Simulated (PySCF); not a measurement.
**Run report: GaH2F, single-point calculation**

- system: GaH2F, SMILES [H][Ga]([H])[F]
- method: RPA/STO-3G, RHF (PySCF 2.14.0)

The geometry comes from this level: GFN2-xTB.

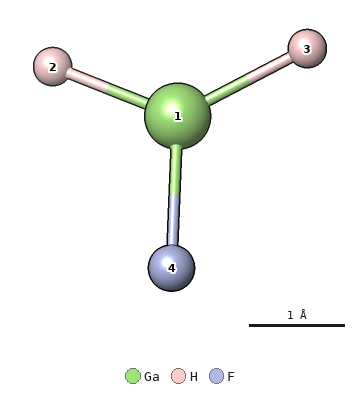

**Figure 1.** The structure (ball-and-stick view, seen at a tilt; atoms are numbered from 1 in the order of the input). Sticks mark near contacts.

The input (run.py)
```python
# GaH2F
from pyscf import gto, scf
from pyscf.gw.rpa import RPA

mol = gto.M(
    atom=[
    ('Ga', (0.051230, 0.085260, 0.000790)),
    ('H', (1.586900, -0.059960, 0.013870)),
    ('H', (-0.797470, 1.373580, -0.018980)),
    ('F', (-0.840670, -1.398880, 0.004310)),
],
    basis='sto-3g',
    spin=0,
    charge=0,
    verbose=4,
    max_memory=1860,
)

mf = scf.RHF(mol)
mf.conv_tol = 1e-10
mf.kernel()
if not mf.converged:
    mf = mf.newton().run(mf.mo_coeff, mf.mo_occ)

rpa = RPA(mf, frozen=10)
rpa.kernel()
e_exx = mf.e_tot
etot = e_exx + rpa.e_corr
print('Final energy', etot)
```

Command:
```bash
OMP_NUM_THREADS=1 python run.py
```

Log
```
PySCF version 2.14.0

[INPUT] num. atoms = 4
[INPUT] num. electrons = 42
[INPUT] charge = 0
[INPUT] spin (= nelec alpha-beta = 2S) = 0
[INPUT] symmetry False subgroup None
[INPUT] Mole.unit = angstrom
[INPUT] Symbol           X                Y                Z      unit          X                Y                Z       unit  Magmom
[INPUT]  1 Ga     0.051230000000   0.085260000000   0.000790000000 AA    0.096810669361   0.161118049380   0.001492883638 Bohr   0.0
[INPUT]  2 H      1.586900000000  -0.059960000000   0.013870000000 AA    2.998806387072  -0.113307978429   0.026210501348 Bohr   0.0
[INPUT]  3 H     -0.797470000000   1.373580000000  -0.018980000000 AA   -1.506999892557   2.595690010180  -0.035867001844 Bohr   0.0
[INPUT]  4 F     -0.840670000000  -1.398880000000   0.004310000000 AA   -1.588636061138  -2.643500081132   0.008144719597 Bohr   0.0

nuclear repulsion = 110.158828904711
number of shells = 13
number of NR pGTOs = 75
number of NR cGTOs = 25
basis = sto-3g
ecp = {}

******** <class 'pyscf.scf.hf.RHF'> ********
method = RHF
initial guess = minao
damping factor = 0
level_shift factor = 0
DIIS = <class 'pyscf.scf.diis.CDIIS'>
diis_start_cycle = 1
diis_space = 8
diis_damp = 0
SCF conv_tol = 1e-10
SCF conv_tol_grad = None
SCF max_cycles = 50
direct_scf = True
direct_scf_tol = 1e-13
Set gradient conv threshold to 1e-05
Initial guess from minao.
init E= -1997.35796251727
  HOMO = -0.584511079682455  LUMO = -0.21075358755654  gap/eV = 10.17046
cycle= 1 E= -1999.95135677548  delta_E= -2.59  |g|= 0.435  |ddm|= 2.01
  HOMO = -0.12666683255027  LUMO = 0.213348503323869  gap/eV = 9.25229
cycle= 2 E= -2000.05359426089  delta_E= -0.102  |g|= 0.113  |ddm|= 1.04
  HOMO = -0.225158172702022  LUMO = 0.193665258435884  gap/eV = 11.39677
cycle= 3 E= -2000.06013983938  delta_E= -0.00655  |g|= 0.036  |ddm|= 0.247
  HOMO = -0.269949656659584  LUMO = 0.186986157818081  gap/eV = 12.43386
cycle= 4 E= -2000.06091543457  delta_E= -0.000776  |g|= 0.0133  |ddm|= 0.0732
  HOMO = -0.276005948918063  LUMO = 0.186456203645642  gap/eV = 12.58424
cycle= 5 E= -2000.06112040123  delta_E= -0.000205  |g|= 0.00493  |ddm|= 0.0484
  HOMO = -0.276960066373601  LUMO = 0.186473348559898  gap/eV = 12.61067
cycle= 6 E= -2000.06118193431  delta_E= -6.15e-05  |g|= 0.00234  |ddm|= 0.032
  HOMO = -0.277444431188157  LUMO = 0.186584411625547  gap/eV = 12.62687
cycle= 7 E= -2000.06120151846  delta_E= -1.96e-05  |g|= 0.00154  |ddm|= 0.0171
  HOMO = -0.278133538260424  LUMO = 0.186690856517089  gap/eV = 12.64852
cycle= 8 E= -2000.06121415361  delta_E= -1.26e-05  |g|= 0.00059  |ddm|= 0.0205
  HOMO = -0.278399222137747  LUMO = 0.186761018252426  gap/eV = 12.65765
cycle= 9 E= -2000.06121575457  delta_E= -1.6e-06  |g|= 0.000206  |ddm|= 0.00873
  HOMO = -0.278455814455299  LUMO = 0.186733640317457  gap/eV = 12.65845
cycle= 10 E= -2000.06121581274  delta_E= -5.82e-08  |g|= 5.97e-05  |ddm|= 0.00121
  HOMO = -0.278439477907452  LUMO = 0.186733452072572  gap/eV = 12.65800
cycle= 11 E= -2000.06121581805  delta_E= -5.31e-09  |g|= 1.42e-05  |ddm|= 0.000353
  HOMO = -0.278440864104333  LUMO = 0.186733458552125  gap/eV = 12.65804
cycle= 12 E= -2000.06121581834  delta_E= -2.93e-10  |g|= 5.84e-06  |ddm|= 6.13e-05
  HOMO = -0.278440900814481  LUMO = 0.186733485276126  gap/eV = 12.65804
cycle= 13 E= -2000.0612158184  delta_E= -6.28e-11  |g|= 3.36e-06  |ddm|= 2.8e-05
  HOMO = -0.278440815801272  LUMO = 0.18673349366996  gap/eV = 12.65804
```

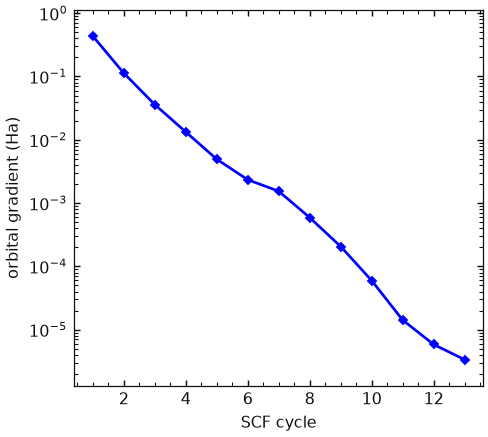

**Figure 2.** Convergence of the self-consistent field: orbital gradient against the SCF cycle. The residual falls at every step.

```
Extra cycle  E= -2000.06121581843  delta_E= -2.41e-11  |g|= 2.93e-06  |ddm|= 1.11e-05
converged SCF energy = -2000.06121581843

******** <class 'pyscf.gw.rpa.RPA'> ********
method = RPA
nocc = 11  nmo = 15
frozen orbitals = 10
mem_avail = 1734.75  mem_blk = 0.01  auxlen = 203

******** <class 'pyscf.df.df.DF'> ********
auxbasis = auxmol.basis = {'Ga': 'def2-svp-ri', 'F': 'def2-svp-ri', 'H': 'def2-svp-ri'}
Lowest orbital energy difference:  4.6517e-01
E(RPA) = -2001.99765559391  E_corr = -0.0874006501253846  E_hf = -2001.91025494379
Final energy -2000.1486164685539
```

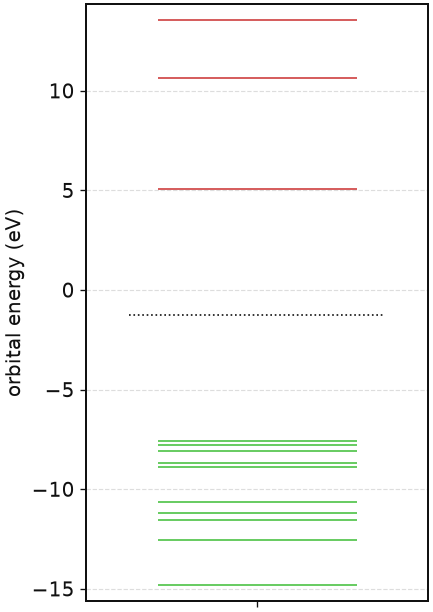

**Figure 3.** Orbital energies near the frontier (SCF reference); the dotted line parts filled from empty levels, and levels within 0.02 eV of each other stand side by side. Highest filled −7.58 eV, lowest empty 5.08 eV, 12.66 eV apart.

Summary

| quantity | value |
| --- | --- |
| outcome | converged |
| total energy | −2000.148616 hartree |
| SCF energy | −2000.061216 hartree |
| correlation energy | −0.087401 hartree |
| basis functions | 25 |
| HOMO of the SCF reference | −7.58 eV |
| LUMO of the SCF reference | 5.08 eV |
| hardware | 1 thread of Arm Neoverse V1, 24 GiB of memory available, shared host |
| wall time | 0.84 s |
| peak memory | 0.12 GiB |
